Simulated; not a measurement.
Molecular dynamics of WHClF$_{4}$ (part 1 of 5)

The run: molecular dynamics of WHClF$_{4}$. Method and program: RKS r2SCANh-D4/def2-SVP.

It belongs to a series of runs on one base structure; here: dynamics from the highest image of the converged band. Figures and captions count atoms from 1; the log counts them from 0 in places.

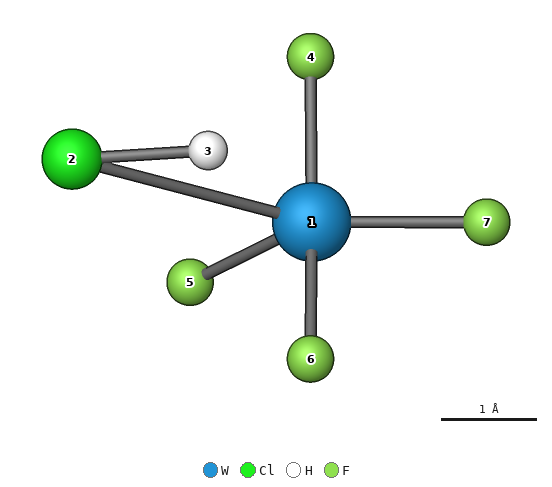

**Figure 1.** The starting structure (ball-and-stick view, seen at a tilt; atoms are numbered from 1 in the order of the input). Sticks mark near contacts.

### Key numbers

| quantity | value |
| --- | --- |
| outcome | finished |
| mean temperature over the second half | 173 K |
| trajectory | 200 steps, 100 fs |
| ensemble | nve |
| temperature in the input | 100.0 K |
| time step | 0.5 fs |
| potential energy (last step) | −25218.2978 eV |
| mean-field energy (last step) | −25218.2558 eV |
| largest force (length of the vector) (last step) | 0.594 eV/Å |
| hardware | 4 threads of Arm Neoverse V1, 24 GiB of memory available, shared host |
| wall time | 14 min (CPU time 54 min) |
| peak memory | 0.31 GiB |

So short a trajectory is not equilibrated.

### Input file
```yaml
crystal:
  periodic: [false, false, false]
  atoms:
    - { symbol: W, position_ang: [-0.123647, -1.0e-06, -0.314125] }
    - { symbol: Cl, position_ang: [1.016185, 5.0e-06, 2.33419] }
    - { symbol: H, position_ang: [1.34685, 1.0e-06, 0.929017] }
    - { symbol: F, position_ang: [0.188777, 1.807255, -0.269482] }
    - { symbol: F, position_ang: [-1.580701, 4.0e-06, 0.827786] }
    - { symbol: F, position_ang: [0.188775, -1.807258, -0.269472] }
    - { symbol: F, position_ang: [0.05506, -6.0e-06, -2.146614] }
basis:
  gaussian: { orbitals: def2-SVP }
hamiltonian:
  xc: r2scanh
  dispersion: d4
md:
  timestep: 0.5
  n_steps: 200
  ensemble: nve
  temperature: 100.0
  initial_velocities: maxwell_boltzmann
  seed: 5571
```

Launch command:
```bash
dft run input.yaml --threads 4 --pin off --max-ram 5120MiB --backend cpu --events-out ev --progress --plain --runs-dir out
```

### The program's output
```
Engine: dft, aarch64-unknown-linux-gnu
Functional definition: r2SCANh
  parameter a = 0.1
  parameter k0 = 0.174
  parameter k1 = 0.065
  parameter a1 = 4.9479
  exchange = (1 - a)*r2scan_x(k0 = k0, k1 = k1, a1 = a1) + a*exact_x
  correlation = r2scan_c
1134 factors; integrals over basis functions are off by at most 2.0e-4 eV
mean field evaluation 1: about -25210.3486 eV, gradient 6.6e1 eV
mean field evaluation 2: about -25135.3967 eV, gradient 2.2e2 eV
mean field evaluation 4: about -25217.8342 eV, gradient 1.1e1 eV
mean field evaluation 8: about -25218.1316 eV, gradient 2.6e-1 eV
mean field evaluation 16: about -25218.1317 eV, gradient 3.2e-5 eV
mean field -25218.13171417 eV, -926.7492470320 hartree, gradient 3.2e-5 eV, S^2 0.000000; 0 other end points of the search recorded, 0 dependent functions left out
the calculation of the forces begins
reference -25218.13173630 eV, -926.7492478453 hartree; 34, 34 occupied and 77, 77 virtual orbitals, 1134 factors
md step     0: t =     0.00 fs  T =   100.0 K  F+E_penalty+E_count = -25218.17513777 eV  E_kin = 0.064630 eV  conserved = -25218.11050777 eV  (34 SCF iters)
these checks for a lower state are left out or cut short: starts, cluster_reference, orbital_swaps, neighbouring_geometries, increment
1134 factors; integrals over basis functions are off by at most 2.0e-4 eV
mean field -25218.13155581 eV, -926.7492412125 hartree, gradient 1.7e-5 eV, S^2 0.000000; 0 other end points of the search recorded, 0 dependent functions left out
the calculation of the forces begins
reference -25218.13157794 eV, -926.7492420257 hartree; 34, 34 occupied and 77, 77 virtual orbitals, 1134 factors
md step     1: t =     0.50 fs  T =    99.7 K  F+E_penalty+E_count = -25218.17497165 eV  E_kin = 0.064465 eV  conserved = -25218.11050645 eV  (35 SCF iters, 5 dispersion substeps)
[... from here on the SCF iterations and repeated set-up lines of each step are left out, up to the last step ...]
md step     2: t =     1.00 fs  T =    99.0 K  F+E_penalty+E_count = -25218.17447846 eV  E_kin = 0.063974 eV  conserved = -25218.11050473 eV  (35 SCF iters, 5 dispersion substeps)
md step     3: t =     1.50 fs  T =    97.8 K  F+E_penalty+E_count = -25218.17368481 eV  E_kin = 0.063182 eV  conserved = -25218.11050236 eV  (35 SCF iters, 5 dispersion substeps)
md step     4: t =     2.00 fs  T =    96.1 K  F+E_penalty+E_count = -25218.17262467 eV  E_kin = 0.062125 eV  conserved = -25218.11049970 eV  (35 SCF iters, 5 dispersion substeps)
md step     5: t =     2.50 fs  T =    94.1 K  F+E_penalty+E_count = -25218.17133680 eV  E_kin = 0.060840 eV  conserved = -25218.11049686 eV  (38 SCF iters, 5 dispersion substeps)
md step     6: t =     3.00 fs  T =    91.9 K  F+E_penalty+E_count = -25218.16986317 eV  E_kin = 0.059369 eV  conserved = -25218.11049396 eV  (38 SCF iters, 5 dispersion substeps)
md step     7: t =     3.50 fs  T =    89.4 K  F+E_penalty+E_count = -25218.16824726 eV  E_kin = 0.057756 eV  conserved = -25218.11049108 eV  (39 SCF iters, 5 dispersion substeps)
md step     8: t =     4.00 fs  T =    86.7 K  F+E_penalty+E_count = -25218.16653240 eV  E_kin = 0.056044 eV  conserved = -25218.11048833 eV  (38 SCF iters, 5 dispersion substeps)
md step     9: t =     4.50 fs  T =    84.0 K  F+E_penalty+E_count = -25218.16476040 eV  E_kin = 0.054275 eV  conserved = -25218.11048577 eV  (38 SCF iters, 5 dispersion substeps)
md step    10: t =     5.00 fs  T =    81.2 K  F+E_penalty+E_count = -25218.16297031 eV  E_kin = 0.052487 eV  conserved = -25218.11048347 eV  (38 SCF iters, 5 dispersion substeps)
md step    11: t =     5.50 fs  T =    78.5 K  F+E_penalty+E_count = -25218.16119712 eV  E_kin = 0.050716 eV  conserved = -25218.11048108 eV  (38 SCF iters, 5 dispersion substeps)
md step    12: t =     6.00 fs  T =    75.8 K  F+E_penalty+E_count = -25218.15947264 eV  E_kin = 0.048993 eV  conserved = -25218.11047937 eV  (38 SCF iters, 5 dispersion substeps)
md step    13: t =     6.50 fs  T =    73.3 K  F+E_penalty+E_count = -25218.15782290 eV  E_kin = 0.047345 eV  conserved = -25218.11047797 eV  (38 SCF iters, 5 dispersion substeps)
md step    14: t =     7.00 fs  T =    70.9 K  F+E_penalty+E_count = -25218.15626973 eV  E_kin = 0.045793 eV  conserved = -25218.11047685 eV  (38 SCF iters, 5 dispersion substeps)
md step    15: t =     7.50 fs  T =    68.6 K  F+E_penalty+E_count = -25218.15483076 eV  E_kin = 0.044355 eV  conserved = -25218.11047597 eV  (38 SCF iters, 5 dispersion substeps)
md step    16: t =     8.00 fs  T =    66.6 K  F+E_penalty+E_count = -25218.15351988 eV  E_kin = 0.043045 eV  conserved = -25218.11047529 eV  (37 SCF iters, 5 dispersion substeps)
md step    17: t =     8.50 fs  T =    64.8 K  F+E_penalty+E_count = -25218.15234810 eV  E_kin = 0.041873 eV  conserved = -25218.11047474 eV  (38 SCF iters, 5 dispersion substeps)
md step    18: t =     9.00 fs  T =    63.2 K  F+E_penalty+E_count = -25218.15132427 eV  E_kin = 0.040850 eV  conserved = -25218.11047428 eV  (36 SCF iters, 5 dispersion substeps)
md step    19: t =     9.50 fs  T =    61.9 K  F+E_penalty+E_count = -25218.15045586 eV  E_kin = 0.039982 eV  conserved = -25218.11047388 eV  (38 SCF iters, 5 dispersion substeps)
md step    20: t =    10.00 fs  T =    60.8 K  F+E_penalty+E_count = -25218.14974950 eV  E_kin = 0.039276 eV  conserved = -25218.11047350 eV  (30 SCF iters, 5 dispersion substeps)
md step    21: t =    10.50 fs  T =    59.9 K  F+E_penalty+E_count = -25218.14921124 eV  E_kin = 0.038738 eV  conserved = -25218.11047317 eV  (31 SCF iters, 5 dispersion substeps)
md step    22: t =    11.00 fs  T =    59.4 K  F+E_penalty+E_count = -25218.14884656 eV  E_kin = 0.038374 eV  conserved = -25218.11047289 eV  (30 SCF iters, 5 dispersion substeps)
md step    23: t =    11.50 fs  T =    59.1 K  F+E_penalty+E_count = -25218.14865987 eV  E_kin = 0.038187 eV  conserved = -25218.11047272 eV  (29 SCF iters, 5 dispersion substeps)
md step    24: t =    12.00 fs  T =    59.1 K  F+E_penalty+E_count = -25218.14865385 eV  E_kin = 0.038181 eV  conserved = -25218.11047271 eV  (29 SCF iters, 5 dispersion substeps)
md step    25: t =    12.50 fs  T =    59.3 K  F+E_penalty+E_count = -25218.14882853 eV  E_kin = 0.038356 eV  conserved = -25218.11047292 eV  (29 SCF iters, 5 dispersion substeps)
md step    26: t =    13.00 fs  T =    59.9 K  F+E_penalty+E_count = -25218.14918031 eV  E_kin = 0.038707 eV  conserved = -25218.11047342 eV  (31 SCF iters, 5 dispersion substeps)
md step    27: t =    13.50 fs  T =    60.7 K  F+E_penalty+E_count = -25218.14970111 eV  E_kin = 0.039227 eV  conserved = -25218.11047425 eV  (38 SCF iters, 5 dispersion substeps)
md step    28: t =    14.00 fs  T =    61.7 K  F+E_penalty+E_count = -25218.15037777 eV  E_kin = 0.039902 eV  conserved = -25218.11047541 eV  (38 SCF iters, 5 dispersion substeps)
md step    29: t =    14.50 fs  T =    63.0 K  F+E_penalty+E_count = -25218.15119184 eV  E_kin = 0.040715 eV  conserved = -25218.11047690 eV  (38 SCF iters, 5 dispersion substeps)
md step    30: t =    15.00 fs  T =    64.4 K  F+E_penalty+E_count = -25218.15211979 eV  E_kin = 0.041641 eV  conserved = -25218.11047867 eV  (38 SCF iters, 5 dispersion substeps)
md step    31: t =    15.50 fs  T =    66.0 K  F+E_penalty+E_count = -25218.15313371 eV  E_kin = 0.042653 eV  conserved = -25218.11048066 eV  (38 SCF iters, 5 dispersion substeps)
md step    32: t =    16.00 fs  T =    67.6 K  F+E_penalty+E_count = -25218.15420228 eV  E_kin = 0.043719 eV  conserved = -25218.11048279 eV  (37 SCF iters, 5 dispersion substeps)
md step    33: t =    16.50 fs  T =    69.3 K  F+E_penalty+E_count = -25218.15529201 eV  E_kin = 0.044807 eV  conserved = -25218.11048498 eV  (37 SCF iters, 5 dispersion substeps)
md step    34: t =    17.00 fs  T =    71.0 K  F+E_penalty+E_count = -25218.15636861 eV  E_kin = 0.045881 eV  conserved = -25218.11048715 eV  (37 SCF iters, 5 dispersion substeps)
md step    35: t =    17.50 fs  T =    72.6 K  F+E_penalty+E_count = -25218.15739865 eV  E_kin = 0.046909 eV  conserved = -25218.11048960 eV  (37 SCF iters, 5 dispersion substeps)
md step    36: t =    18.00 fs  T =    74.0 K  F+E_penalty+E_count = -25218.15834920 eV  E_kin = 0.047858 eV  conserved = -25218.11049152 eV  (36 SCF iters, 5 dispersion substeps)
md step    37: t =    18.50 fs  T =    75.3 K  F+E_penalty+E_count = -25218.15919098 eV  E_kin = 0.048698 eV  conserved = -25218.11049326 eV  (36 SCF iters, 5 dispersion substeps)
md step    38: t =    19.00 fs  T =    76.4 K  F+E_penalty+E_count = -25218.15989762 eV  E_kin = 0.049403 eV  conserved = -25218.11049482 eV  (36 SCF iters, 5 dispersion substeps)
md step    39: t =    19.50 fs  T =    77.3 K  F+E_penalty+E_count = -25218.16044633 eV  E_kin = 0.049950 eV  conserved = -25218.11049607 eV  (34 SCF iters, 5 dispersion substeps)
md step    40: t =    20.00 fs  T =    77.9 K  F+E_penalty+E_count = -25218.16081846 eV  E_kin = 0.050321 eV  conserved = -25218.11049708 eV  (36 SCF iters, 5 dispersion substeps)
md step    41: t =    20.50 fs  T =    78.1 K  F+E_penalty+E_count = -25218.16099953 eV  E_kin = 0.050502 eV  conserved = -25218.11049783 eV  (35 SCF iters, 5 dispersion substeps)
md step    42: t =    21.00 fs  T =    78.1 K  F+E_penalty+E_count = -25218.16097937 eV  E_kin = 0.050481 eV  conserved = -25218.11049831 eV  (35 SCF iters, 5 dispersion substeps)
md step    43: t =    21.50 fs  T =    77.8 K  F+E_penalty+E_count = -25218.16075235 eV  E_kin = 0.050254 eV  conserved = -25218.11049849 eV  (36 SCF iters, 5 dispersion substeps)
md step    44: t =    22.00 fs  T =    77.1 K  F+E_penalty+E_count = -25218.16031749 eV  E_kin = 0.049819 eV  conserved = -25218.11049837 eV  (38 SCF iters, 5 dispersion substeps)
md step    45: t =    22.50 fs  T =    76.1 K  F+E_penalty+E_count = -25218.15967869 eV  E_kin = 0.049181 eV  conserved = -25218.11049793 eV  (38 SCF iters, 5 dispersion substeps)
md step    46: t =    23.00 fs  T =    74.8 K  F+E_penalty+E_count = -25218.15884488 eV  E_kin = 0.048348 eV  conserved = -25218.11049716 eV  (38 SCF iters, 5 dispersion substeps)
md step    47: t =    23.50 fs  T =    73.2 K  F+E_penalty+E_count = -25218.15783011 eV  E_kin = 0.047334 eV  conserved = -25218.11049605 eV  (38 SCF iters, 5 dispersion substeps)
md step    48: t =    24.00 fs  T =    71.4 K  F+E_penalty+E_count = -25218.15665324 eV  E_kin = 0.046159 eV  conserved = -25218.11049424 eV  (38 SCF iters, 5 dispersion substeps)
md step    49: t =    24.50 fs  T =    69.4 K  F+E_penalty+E_count = -25218.15533920 eV  E_kin = 0.044847 eV  conserved = -25218.11049250 eV  (38 SCF iters, 5 dispersion substeps)
md step    50: t =    25.00 fs  T =    67.2 K  F+E_penalty+E_count = -25218.15391641 eV  E_kin = 0.043426 eV  conserved = -25218.11049050 eV  (38 SCF iters, 5 dispersion substeps)
md step    51: t =    25.50 fs  T =    64.9 K  F+E_penalty+E_count = -25218.15241755 eV  E_kin = 0.041929 eV  conserved = -25218.11048830 eV  (38 SCF iters, 5 dispersion substeps)
md step    52: t =    26.00 fs  T =    62.5 K  F+E_penalty+E_count = -25218.15087831 eV  E_kin = 0.040392 eV  conserved = -25218.11048596 eV  (38 SCF iters, 5 dispersion substeps)
md step    53: t =    26.50 fs  T =    60.1 K  F+E_penalty+E_count = -25218.14933615 eV  E_kin = 0.038853 eV  conserved = -25218.11048358 eV  (38 SCF iters, 5 dispersion substeps)
md step    54: t =    27.00 fs  T =    57.8 K  F+E_penalty+E_count = -25218.14782889 eV  E_kin = 0.037348 eV  conserved = -25218.11048128 eV  (38 SCF iters, 5 dispersion substeps)
md step    55: t =    27.50 fs  T =    55.6 K  F+E_penalty+E_count = -25218.14639317 eV  E_kin = 0.035914 eV  conserved = -25218.11047913 eV  (38 SCF iters, 5 dispersion substeps)
md step    56: t =    28.00 fs  T =    53.5 K  F+E_penalty+E_count = -25218.14506287 eV  E_kin = 0.034586 eV  conserved = -25218.11047725 eV  (38 SCF iters, 5 dispersion substeps)
md step    57: t =    28.50 fs  T =    51.7 K  F+E_penalty+E_count = -25218.14386761 eV  E_kin = 0.033392 eV  conserved = -25218.11047572 eV  (38 SCF iters, 5 dispersion substeps)
md step    58: t =    29.00 fs  T =    50.1 K  F+E_penalty+E_count = -25218.14283141 eV  E_kin = 0.032357 eV  conserved = -25218.11047461 eV  (35 SCF iters, 5 dispersion substeps)
md step    59: t =    29.50 fs  T =    48.7 K  F+E_penalty+E_count = -25218.14197192 eV  E_kin = 0.031498 eV  conserved = -25218.11047421 eV  (38 SCF iters, 5 dispersion substeps)
md step    60: t =    30.00 fs  T =    47.7 K  F+E_penalty+E_count = -25218.14129872 eV  E_kin = 0.030825 eV  conserved = -25218.11047403 eV  (38 SCF iters, 5 dispersion substeps)
md step    61: t =    30.50 fs  T =    46.9 K  F+E_penalty+E_count = -25218.14081460 eV  E_kin = 0.030340 eV  conserved = -25218.11047433 eV  (38 SCF iters, 5 dispersion substeps)
md step    62: t =    31.00 fs  T =    46.5 K  F+E_penalty+E_count = -25218.14051474 eV  E_kin = 0.030040 eV  conserved = -25218.11047505 eV  (38 SCF iters, 5 dispersion substeps)
md step    63: t =    31.50 fs  T =    46.3 K  F+E_penalty+E_count = -25218.14038764 eV  E_kin = 0.029912 eV  conserved = -25218.11047612 eV  (38 SCF iters, 5 dispersion substeps)
md step    64: t =    32.00 fs  T =    46.3 K  F+E_penalty+E_count = -25218.14041615 eV  E_kin = 0.029939 eV  conserved = -25218.11047747 eV  (38 SCF iters, 5 dispersion substeps)
md step    65: t =    32.50 fs  T =    46.6 K  F+E_penalty+E_count = -25218.14057903 eV  E_kin = 0.030100 eV  conserved = -25218.11047910 eV  (39 SCF iters, 5 dispersion substeps)
md step    66: t =    33.00 fs  T =    47.0 K  F+E_penalty+E_count = -25218.14085212 eV  E_kin = 0.030371 eV  conserved = -25218.11048065 eV  (37 SCF iters, 5 dispersion substeps)
md step    67: t =    33.50 fs  T =    47.5 K  F+E_penalty+E_count = -25218.14121087 eV  E_kin = 0.030729 eV  conserved = -25218.11048213 eV  (36 SCF iters, 5 dispersion substeps)
md step    68: t =    34.00 fs  T =    48.2 K  F+E_penalty+E_count = -25218.14163165 eV  E_kin = 0.031148 eV  conserved = -25218.11048341 eV  (36 SCF iters, 5 dispersion substeps)
md step    69: t =    34.50 fs  T =    48.9 K  F+E_penalty+E_count = -25218.14209357 eV  E_kin = 0.031609 eV  conserved = -25218.11048445 eV  (36 SCF iters, 5 dispersion substeps)
md step    70: t =    35.00 fs  T =    49.7 K  F+E_penalty+E_count = -25218.14257969 eV  E_kin = 0.032095 eV  conserved = -25218.11048515 eV  (36 SCF iters, 5 dispersion substeps)
md step    71: t =    35.50 fs  T =    50.4 K  F+E_penalty+E_count = -25218.14307798 eV  E_kin = 0.032592 eV  conserved = -25218.11048552 eV  (35 SCF iters, 5 dispersion substeps)
md step    72: t =    36.00 fs  T =    51.2 K  F+E_penalty+E_count = -25218.14358154 eV  E_kin = 0.033096 eV  conserved = -25218.11048556 eV  (36 SCF iters, 5 dispersion substeps)
md step    73: t =    36.50 fs  T =    52.0 K  F+E_penalty+E_count = -25218.14408816 eV  E_kin = 0.033603 eV  conserved = -25218.11048536 eV  (36 SCF iters, 5 dispersion substeps)
md step    74: t =    37.00 fs  T =    52.8 K  F+E_penalty+E_count = -25218.14459928 eV  E_kin = 0.034114 eV  conserved = -25218.11048501 eV  (35 SCF iters, 5 dispersion substeps)
md step    75: t =    37.50 fs  T =    53.6 K  F+E_penalty+E_count = -25218.14511805 eV  E_kin = 0.034634 eV  conserved = -25218.11048429 eV  (37 SCF iters, 5 dispersion substeps)
md step    76: t =    38.00 fs  T =    54.4 K  F+E_penalty+E_count = -25218.14564860 eV  E_kin = 0.035165 eV  conserved = -25218.11048389 eV  (35 SCF iters, 5 dispersion substeps)
md step    77: t =    38.50 fs  T =    55.3 K  F+E_penalty+E_count = -25218.14619257 eV  E_kin = 0.035709 eV  conserved = -25218.11048384 eV  (35 SCF iters, 5 dispersion substeps)
md step    78: t =    39.00 fs  T =    56.1 K  F+E_penalty+E_count = -25218.14674810 eV  E_kin = 0.036264 eV  conserved = -25218.11048408 eV  (36 SCF iters, 5 dispersion substeps)
md step    79: t =    39.50 fs  T =    57.0 K  F+E_penalty+E_count = -25218.14730900 eV  E_kin = 0.036824 eV  conserved = -25218.11048462 eV  (38 SCF iters, 5 dispersion substeps)
md step    80: t =    40.00 fs  T =    57.8 K  F+E_penalty+E_count = -25218.14786454 eV  E_kin = 0.037379 eV  conserved = -25218.11048541 eV  (37 SCF iters, 5 dispersion substeps)
md step    81: t =    40.50 fs  T =    58.7 K  F+E_penalty+E_count = -25218.14840027 eV  E_kin = 0.037914 eV  conserved = -25218.11048633 eV  (38 SCF iters, 5 dispersion substeps)
md step    82: t =    41.00 fs  T =    59.4 K  F+E_penalty+E_count = -25218.14889980 eV  E_kin = 0.038413 eV  conserved = -25218.11048720 eV  (38 SCF iters, 5 dispersion substeps)
md step    83: t =    41.50 fs  T =    60.1 K  F+E_penalty+E_count = -25218.14934721 eV  E_kin = 0.038859 eV  conserved = -25218.11048782 eV  (38 SCF iters, 5 dispersion substeps)
md step    84: t =    42.00 fs  T =    60.7 K  F+E_penalty+E_count = -25218.14972972 eV  E_kin = 0.039242 eV  conserved = -25218.11048810 eV  (38 SCF iters, 5 dispersion substeps)
md step    85: t =    42.50 fs  T =    61.2 K  F+E_penalty+E_count = -25218.15004017 eV  E_kin = 0.039552 eV  conserved = -25218.11048806 eV  (38 SCF iters, 5 dispersion substeps)
md step    86: t =    43.00 fs  T =    61.6 K  F+E_penalty+E_count = -25218.15027841 eV  E_kin = 0.039791 eV  conserved = -25218.11048751 eV  (38 SCF iters, 5 dispersion substeps)
md step    87: t =    43.50 fs  T =    61.8 K  F+E_penalty+E_count = -25218.15045261 eV  E_kin = 0.039966 eV  conserved = -25218.11048646 eV  (38 SCF iters, 5 dispersion substeps)
md step    88: t =    44.00 fs  T =    62.0 K  F+E_penalty+E_count = -25218.15057886 eV  E_kin = 0.040094 eV  conserved = -25218.11048501 eV  (37 SCF iters, 5 dispersion substeps)
md step    89: t =    44.50 fs  T =    62.2 K  F+E_penalty+E_count = -25218.15067979 eV  E_kin = 0.040196 eV  conserved = -25218.11048330 eV  (38 SCF iters, 5 dispersion substeps)
md step    90: t =    45.00 fs  T =    62.4 K  F+E_penalty+E_count = -25218.15078225 eV  E_kin = 0.040301 eV  conserved = -25218.11048150 eV  (38 SCF iters, 5 dispersion substeps)
md step    91: t =    45.50 fs  T =    62.6 K  F+E_penalty+E_count = -25218.15091438 eV  E_kin = 0.040435 eV  conserved = -25218.11047982 eV  (38 SCF iters, 5 dispersion substeps)
md step    92: t =    46.00 fs  T =    62.9 K  F+E_penalty+E_count = -25218.15110240 eV  E_kin = 0.040624 eV  conserved = -25218.11047845 eV  (38 SCF iters, 5 dispersion substeps)
md step    93: t =    46.50 fs  T =    63.3 K  F+E_penalty+E_count = -25218.15136750 eV  E_kin = 0.040890 eV  conserved = -25218.11047756 eV  (38 SCF iters, 5 dispersion substeps)
md step    94: t =    47.00 fs  T =    63.8 K  F+E_penalty+E_count = -25218.15172339 eV  E_kin = 0.041246 eV  conserved = -25218.11047723 eV  (38 SCF iters, 5 dispersion substeps)
md step    95: t =    47.50 fs  T =    64.5 K  F+E_penalty+E_count = -25218.15217468 eV  E_kin = 0.041697 eV  conserved = -25218.11047751 eV  (38 SCF iters, 5 dispersion substeps)
md step    96: t =    48.00 fs  T =    65.4 K  F+E_penalty+E_count = -25218.15271649 eV  E_kin = 0.042238 eV  conserved = -25218.11047834 eV  (38 SCF iters, 5 dispersion substeps)
md step    97: t =    48.50 fs  T =    66.3 K  F+E_penalty+E_count = -25218.15333526 eV  E_kin = 0.042856 eV  conserved = -25218.11047958 eV  (34 SCF iters, 5 dispersion substeps)
md step    98: t =    49.00 fs  T =    67.4 K  F+E_penalty+E_count = -25218.15401097 eV  E_kin = 0.043530 eV  conserved = -25218.11048103 eV  (38 SCF iters, 5 dispersion substeps)
md step    99: t =    49.50 fs  T =    68.4 K  F+E_penalty+E_count = -25218.15472025 eV  E_kin = 0.044238 eV  conserved = -25218.11048245 eV  (38 SCF iters, 5 dispersion substeps)
md step   100: t =    50.00 fs  T =    69.6 K  F+E_penalty+E_count = -25218.15544034 eV  E_kin = 0.044957 eV  conserved = -25218.11048359 eV  (38 SCF iters, 5 dispersion substeps)
```
